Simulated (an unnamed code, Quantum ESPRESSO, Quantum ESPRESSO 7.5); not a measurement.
**Al(111) with one reversed stacking step (an intrinsic fault): ballistic transmission**

How well does the junction conduct in the ballistic limit? It is: Al(111) with one reversed stacking step (an intrinsic fault).

Method: plane-wave DFT, PBE, GBRV ultrasoft pseudopotentials (cross-check by the unnamed code with PAW datasets), in Quantum ESPRESSO 7.5.

## Step 1: Starting point

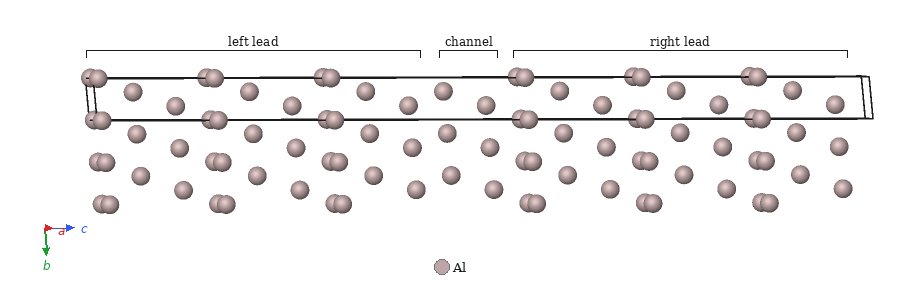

The starting structure, seen from the side, with the c axis across the page (aluminium light grey). 1×3×1 cells are drawn. Some periodic images of atoms are drawn too.

The cell holds 20 atoms: 20 Al. Its edges and angles: a = 2.857 Å, b = 2.857 Å, c = 46.650 Å, α = 90.0°, β = 90.0°, γ = 60.0°. It derives from Al. Regions: left lead, 9 atoms (9 Al); channel, 2 atoms (2 Al); right lead, 9 atoms (9 Al). The structure is stacked along c, and the current runs across the ab planes.

## Step 2: Ground state

One periodic cell holds a stretch of lead, the junction and more lead; the atoms stay as built.

scf.in

```
&control
  prefix = 'scf'
  outdir = './out'
  pseudo_dir = './pseudo'
  calculation = 'scf'
  tprnfor = .true.
/
&system
  ibrav = 0
  nat = 20
  ntyp = 1
  ecutwfc = 40
  ecutrho = 200
  occupations = 'smearing'
  smearing = 'mv'
  degauss = 0.01
/
&electrons
  conv_thr = 1e-07
  mixing_beta = 0.25
  electron_maxstep = 120
  mixing_mode = 'local-TF'
/
ATOMIC_SPECIES
  Al  26.9815  al_pbe_v1.uspp.F.UPF
CELL_PARAMETERS angstrom
  2.85671139599365 0.00000000000000 0.00000000000000
  1.42835569799683 2.47398464021101 0.00000000000000
  0.00000000000000 0.00000000000000 46.64990175052176
ATOMIC_POSITIONS crystal
  Al  0.000000000000 0.000000000000 0.000000000000
  Al  0.333333333000 0.333333333000 0.050000000000
  Al  0.666666667000 0.666666667000 0.100000000000
  Al  0.000000000000 0.000000000000 0.150000000000
  Al  0.333333333000 0.333333333000 0.200000000000
  Al  0.666666667000 0.666666667000 0.250000000000
  Al  0.000000000000 0.000000000000 0.300000000000
  Al  0.333333333000 0.333333333000 0.350000000000
  Al  0.666666667000 0.666666667000 0.400000000000
  Al  0.333333333000 0.333333333000 0.450000000000
  Al  0.666666667000 0.666666667000 0.500000000000
  Al  0.000000000000 0.000000000000 0.550000000000
  Al  0.333333333000 0.333333333000 0.600000000000
  Al  0.666666667000 0.666666667000 0.650000000000
  Al  0.000000000000 0.000000000000 0.700000000000
  Al  0.333333333000 0.333333333000 0.750000000000
  Al  0.666666667000 0.666666667000 0.800000000000
  Al  0.000000000000 0.000000000000 0.850000000000
  Al  0.333333333000 0.333333333000 0.900000000000
  Al  0.666666667000 0.666666667000 0.950000000000
K_POINTS automatic
  10 10 1 0 0 0
```

The run is started by

```bash
> OMP_NUM_THREADS=1 mpirun -n 2 pw.x -nk 2 -in scf.in > scf.out
```

Log:

```text
Program PWSCF v.7.5 starts
[citation notice left out]

     Parallel version (MPI & OpenMP), running on       2 processor cores
     Number of MPI processes:                 2
     Threads/MPI process:                     1

     MPI processes distributed on     1 nodes
[...]
Current dimensions of program PWSCF are:
     Max number of different atomic species (ntypx) = 10
     Max number of k-points (npk) =  40000
     Max angular momentum in pseudopotentials (lmaxx) =  4
     Message from routine setup:
     using ibrav=0 with symmetry is DISCOURAGED, use correct ibrav instead

     K-points division:     npool     =       2
     Subspace diagonalization in iterative solution of the eigenvalue problem:
     a serial algorithm will be used

     G-vector sticks info
     --------------------
     sticks:   dense  smooth     PW     G-vecs:    dense   smooth      PW
     Sum         397     313    109               105865    75883   13857

     Using Slab Decomposition

     bravais-lattice index     =            0
     lattice parameter (alat)  =       5.3984  a.u.
     unit-cell volume          =    2224.9010 (a.u.)^3
     number of atoms/cell      =           20
     number of atomic types    =            1
     number of electrons       =        60.00
     number of Kohn-Sham states=           36
     kinetic-energy cutoff     =      40.0000  Ry
     charge density cutoff     =     200.0000  Ry
     scf convergence threshold =      1.0E-07
     mixing beta               =       0.2500
     number of iterations used =            8  local-TF  mixing
     Exchange-correlation= SLA  PW   PBE  PBE
                           (   1   4   3   4   0   0   0)

     celldm(1)=   5.398402  celldm(2)=   0.000000  celldm(3)=   0.000000
     celldm(4)=   0.000000  celldm(5)=   0.000000  celldm(6)=   0.000000

     crystal axes: (cart. coord. in units of alat)
               a(1) = (   1.000000   0.000000   0.000000 )
               a(2) = (   0.500000   0.866025   0.000000 )
               a(3) = (   0.000000   0.000000  16.329932 )

     reciprocal axes: (cart. coord. in units 2 pi/alat)
               b(1) = (  1.000000 -0.577350  0.000000 )
               b(2) = (  0.000000  1.154701  0.000000 )
               b(3) = (  0.000000  0.000000  0.061237 )

     PseudoPot. # 1 for Al read from file:
     ./pseudo/al_pbe_v1.uspp.F.UPF
     Pseudo is Ultrasoft + core correction, Zval =  3.0
     Generated by new atomic code, or converted to UPF format
     Using radial grid of  893 points,  3 beta functions with:
                l(1) =   0
                l(2) =   1
                l(3) =   2
     Q(r) pseudized with  8 coefficients,  rinner =    0.900   0.900   0.900
                                                       0.900   0.900

     atomic species   valence    mass     pseudopotential
     Al                3.00    26.98150     Al( 1.00)

      6 Sym. Ops. (no inversion) found

   Cartesian axes

     site n.     atom                  positions (alat units)
         1        Al     tau(   1) = (   0.0000000   0.0000000   0.0000000  )
         2        Al     tau(   2) = (   0.5000000   0.2886751   0.8164966  )
         3        Al     tau(   3) = (   1.0000000   0.5773503   1.6329932  )
         4        Al     tau(   4) = (   0.0000000   0.0000000   2.4494897  )
         5        Al     tau(   5) = (   0.5000000   0.2886751   3.2659863  )
         6        Al     tau(   6) = (   1.0000000   0.5773503   4.0824829  )
         7        Al     tau(   7) = (   0.0000000   0.0000000   4.8989795  )
         8        Al     tau(   8) = (   0.5000000   0.2886751   5.7154761  )
         9        Al     tau(   9) = (   1.0000000   0.5773503   6.5319726  )
        10        Al     tau(  10) = (   0.5000000   0.2886751   7.3484692  )
        11        Al     tau(  11) = (   1.0000000   0.5773503   8.1649658  )
        12        Al     tau(  12) = (   0.0000000   0.0000000   8.9814624  )
        13        Al     tau(  13) = (   0.5000000   0.2886751   9.7979590  )
        14        Al     tau(  14) = (   1.0000000   0.5773503  10.6144556  )
        15        Al     tau(  15) = (   0.0000000   0.0000000  11.4309521  )
        16        Al     tau(  16) = (   0.5000000   0.2886751  12.2474487  )
        17        Al     tau(  17) = (   1.0000000   0.5773503  13.0639453  )
        18        Al     tau(  18) = (   0.0000000   0.0000000  13.8804419  )
        19        Al     tau(  19) = (   0.5000000   0.2886751  14.6969385  )
        20        Al     tau(  20) = (   1.0000000   0.5773503  15.5134350  )

     number of k points=    14  Marzari-Vanderbilt smearing, width (Ry)=  0.0100
                       cart. coord. in units 2pi/alat
        k(    1) = (   0.0000000   0.0000000   0.0000000), wk =   0.0200000
        k(    2) = (   0.0000000   0.1154701   0.0000000), wk =   0.1200000
        k(    3) = (   0.0000000   0.2309401   0.0000000), wk =   0.1200000
        k(    4) = (   0.0000000   0.3464102   0.0000000), wk =   0.1200000
        k(    5) = (   0.0000000   0.4618802   0.0000000), wk =   0.1200000
        k(    6) = (   0.0000000  -0.5773503   0.0000000), wk =   0.0600000
        k(    7) = (   0.1000000   0.1732051   0.0000000), wk =   0.1200000
        k(    8) = (   0.1000000   0.2886751   0.0000000), wk =   0.2400000
        k(    9) = (   0.1000000   0.4041452   0.0000000), wk =   0.2400000
        k(   10) = (   0.1000000  -0.6350853   0.0000000), wk =   0.2400000
[...]
k(   14) = (   0.3000000  -0.6350853   0.0000000), wk =   0.1200000

     Dense  grid:   105865 G-vectors     FFT dimensions: (  25,  25, 400)

     Smooth grid:    75883 G-vectors     FFT dimensions: (  24,  24, 360)

     Estimated max dynamical RAM per process >     225.29 MB

     Estimated total dynamical RAM >     424.74 MB

     Initial potential from superposition of free atoms

     starting charge      59.9507, renormalised to      60.0000
     Starting wfcs are   80 randomized atomic wfcs

     total cpu time spent up to now is        3.5 secs

     per-process dynamical memory:   139.4 Mb

     Self-consistent Calculation

     iteration #  1     ecut=    40.00 Ry     beta= 0.25
     Davidson diagonalization with overlap
     ethr =  1.00E-02,  avg # of iterations =  2.9

     Threshold (ethr) on eigenvalues was too large:
     Diagonalizing with lowered threshold

     Davidson diagonalization with overlap
     ethr =  2.22E-04,  avg # of iterations =  5.4

     total cpu time spent up to now is       14.1 secs

     total energy              =    -134.13999181 Ry
[...]
total energy              =    -134.11443477 Ry
     estimated scf accuracy    <       0.02970137 Ry

     iteration # 10     ecut=    40.00 Ry     beta= 0.25
[...]
total energy              =    -134.11458733 Ry
     estimated scf accuracy    <       0.01211281 Ry

     iteration # 11     ecut=    40.00 Ry     beta= 0.25
[...]
total energy              =    -134.11449717 Ry
     estimated scf accuracy    <       0.01096761 Ry

     iteration # 12     ecut=    40.00 Ry     beta= 0.25
[...]
total energy              =    -134.11459682 Ry
     estimated scf accuracy    <       0.00858160 Ry

     iteration # 13     ecut=    40.00 Ry     beta= 0.25
[...]
total energy              =    -134.11453193 Ry
     estimated scf accuracy    <       0.00978853 Ry

     iteration # 14     ecut=    40.00 Ry     beta= 0.25
[...]
total energy              =    -134.11423410 Ry
     estimated scf accuracy    <       0.00721027 Ry

[...]
iteration # 35     ecut=    40.00 Ry     beta= 0.25
[...]
total energy              =    -134.11444603 Ry
     estimated scf accuracy    <       0.00000186 Ry

     iteration # 36     ecut=    40.00 Ry     beta= 0.25
[...]
total energy              =    -134.11444592 Ry
     estimated scf accuracy    <       0.00000052 Ry

     iteration # 37     ecut=    40.00 Ry     beta= 0.25
[...]
total energy              =    -134.11444597 Ry
     estimated scf accuracy    <       0.00001013 Ry

     iteration # 38     ecut=    40.00 Ry     beta= 0.25
[...]
total energy              =    -134.11444597 Ry
     estimated scf accuracy    <       0.00000166 Ry

     iteration # 39     ecut=    40.00 Ry     beta= 0.25
[...]
total energy              =    -134.11444605 Ry
     estimated scf accuracy    <       0.00000021 Ry

     iteration # 40     ecut=    40.00 Ry     beta= 0.25
[...]
total energy              =    -134.11444604 Ry
     estimated scf accuracy    <       0.00000034 Ry

     iteration # 41     ecut=    40.00 Ry     beta= 0.25
[...]
total energy              =    -134.11444604 Ry
     estimated scf accuracy    <       0.00000011 Ry

     iteration # 42     ecut=    40.00 Ry     beta= 0.25
[...]
End of self-consistent calculation

          k = 0.0000 0.0000 0.0000 (  9717 PWs)   bands (ev):

    -3.2606  -3.1997  -3.1850  -2.9934  -2.9809  -2.6483  -2.6475  -2.1749
    -2.1728  -1.5665  -1.5660  -0.8268  -0.8264   0.0429   0.0434   1.0399
     1.0411   2.1607   2.1625   3.2894   3.5393   4.7861   4.7872   6.2657
     6.2661   7.8584   7.8589   9.5580   9.5585  11.3579  11.3579  13.2471
    13.2486  15.2105  15.2147  17.2232

          k = 0.0000 0.1155 0.0000 (  9653 PWs)   bands (ev):

    -3.0187  -2.9579  -2.9432  -2.7520  -2.7394  -2.4073  -2.4065  -1.9346
    -1.9325  -1.3271  -1.3266  -0.5886  -0.5882   0.2796   0.2802   1.2749
     1.2762   2.3933   2.3953   3.5160   3.7738   5.0136   5.0151   6.4880
     6.4900   8.0736   8.0776   9.7618   9.7699  11.5401  11.5581  13.3796
    13.4284  15.1193  15.3292  15.3779

          k = 0.0000 0.2309 0.0000 (  9567 PWs)   bands (ev):

    -2.2952  -2.2346  -2.2200  -2.0296  -2.0171  -1.6865  -1.6857  -1.2160
    -1.2138  -0.6114  -0.6107   0.1234   0.1243   0.9869   0.9884   1.9762
     1.9789   3.0867   3.0912   4.1940   4.4688   5.6823   5.6961   7.1298
     7.1585   8.6612   8.7290  10.1913  10.3948  11.3256  11.7253  11.8434
    11.9407  11.9837  12.0489  12.1687

          k = 0.0000 0.3464 0.0000 (  9518 PWs)   bands (ev):

    -1.0963  -1.0362  -1.0218  -0.8328  -0.8204  -0.4926  -0.4915  -0.0260
    -0.0233   0.5727   0.5753   1.3000   1.3043   2.1535   2.1608   3.1287
     3.1419   4.2169   4.2423   5.3088   5.5762   6.6593   6.8083   7.6675
     8.0185   8.1737   8.2319   8.4043   8.6471   8.7653   9.0070   9.1352
     9.2005   9.4242   9.7328   9.8052

          k = 0.0000 0.4619 0.0000 (  9420 PWs)   bands (ev):

     0.5667   0.6260   0.6402   0.8269   0.8390   1.1611   1.1652   1.6203
     1.6275   2.2075   2.2187   2.9172   2.9368   3.7394   3.7764   4.6415
     4.7159   5.2249   5.2747   5.2985   5.3726   5.4605   5.4936   5.6194
     5.8057   5.9023   6.2707   6.5811   6.8376   6.9715   7.1268   7.5358
     7.5891   7.7619   8.3416   8.4447

          k = 0.0000-0.5774 0.0000 (  9408 PWs)   bands (ev):

     2.6643   2.6800   2.7305   2.7312   2.7332   2.7611   2.9218   2.9235
     2.9309   2.9546   3.2145   3.2435   3.2461   3.2717   3.6711   3.6925
     3.7222   3.8061   4.1916   4.2441   4.2972   4.3702   4.7120   4.8255
     5.0060   5.0748   5.8361   5.9065   5.9588   6.4423   6.7884   6.8584
     7.0096   7.1514   7.8476   7.9215

[...]
the Fermi energy is     8.1132 ev

!    total energy              =    -134.11444603 Ry
     estimated scf accuracy    <          9.2E-09 Ry
     smearing contrib. (-TS)   =      -0.00217084 Ry
     internal energy E=F+TS    =    -134.11227520 Ry

     The total energy is F=E-TS. E is the sum of the following terms:
     one-electron contribution =      59.69443242 Ry
     hartree contribution      =       0.16257677 Ry
     xc contribution           =     -85.87149069 Ry
     ewald contribution        =    -108.09779370 Ry

     convergence has been achieved in  42 iterations

     Forces acting on atoms (cartesian axes, Ry/au):

     atom    1 type  1   force =     0.00000000    0.00000000   -0.00024727
     atom    2 type  1   force =     0.00000000    0.00000000    0.00017838
     atom    3 type  1   force =     0.00000000    0.00000000    0.00025794
     atom    4 type  1   force =     0.00000000    0.00000000   -0.00066131
     atom    5 type  1   force =     0.00000000    0.00000000   -0.00019461
     atom    6 type  1   force =     0.00000000    0.00000000   -0.00108886
     atom    7 type  1   force =     0.00000000    0.00000000    0.00133791
     atom    8 type  1   force =     0.00000000    0.00000000    0.00021675
     atom    9 type  1   force =     0.00000000    0.00000000   -0.00044003
     atom   10 type  1   force =     0.00000000    0.00000000    0.00044636
     atom   11 type  1   force =     0.00000000    0.00000000   -0.00021706
     atom   12 type  1   force =     0.00000000    0.00000000   -0.00134641
     atom   13 type  1   force =     0.00000000    0.00000000    0.00108537
     atom   14 type  1   force =     0.00000000    0.00000000    0.00019632
     atom   15 type  1   force =     0.00000000    0.00000000    0.00066338
     atom   16 type  1   force =     0.00000000    0.00000000   -0.00025573
     atom   17 type  1   force =     0.00000000    0.00000000   -0.00017703
     atom   18 type  1   force =     0.00000000    0.00000000    0.00024591
     atom   19 type  1   force =     0.00000000    0.00000000   -0.00004208
     atom   20 type  1   force =     0.00000000    0.00000000    0.00004208

     Total force =     0.002780     Total SCF correction =     0.000181

[...]
=------------------------------------------------------------------------------=
   JOB DONE.
=------------------------------------------------------------------------------=
```

Wall time 3.1 min (2 MPI ranks of Arm Neoverse V2, shared host); peak memory 0.44 GiB; 6.3 min of CPU time.

This step gave:

| Property | Result |
| --- | --- |
| free energy | -1824.7200 eV |
| Fermi energy | 8.113 eV |

The program's own clock; routines nest. Time by routine:

| routine | wall time (s) | calls |
| --- | --- | --- |
| PWSCF | 188.4 | 1 |
| electrons | 183.8 | 1 |
| c_bands | 147.8 | 43 |
| cegterg | 125 | 301 |
| h_psi | 95.55 | 894 |
| fftw | 75.85 | 58140 |
| vloc_psi | 67.87 | 894 |
| sum_band | 26.25 | 43 |
| calbec | 20.27 | 1223 |
| add_vuspsi | 13.81 | 894 |
| s_psi | 13.76 | 894 |
| h_psi:calbec | 13.62 | 894 |
| mix_rho | 3.48 | 43 |
| init_run | 3.43 | 1 |

The run needed 42 iterations to bring the estimated error under 1e-07 Ry; the largest force on any atom, held or free, is 0.03 eV/Å.

(Part 1 of 4 ends here.)

[Logs are printed without paths, hosts, clocks, repeated set-up lines and the standing remarks that a program may print on its own settings, such as how far it seeks lower states.]

[Hosts, paths, dates, database ids (printed as entryN), source tags and the programs' standing remarks are cut or masked in the printed files.]

[Maps of the electrostatic potential energy from the unnamed code leave out the sawtooth potential of an applied field or a dipole correction, so their vacuum need not be flat; planar profiles and work functions include it.]
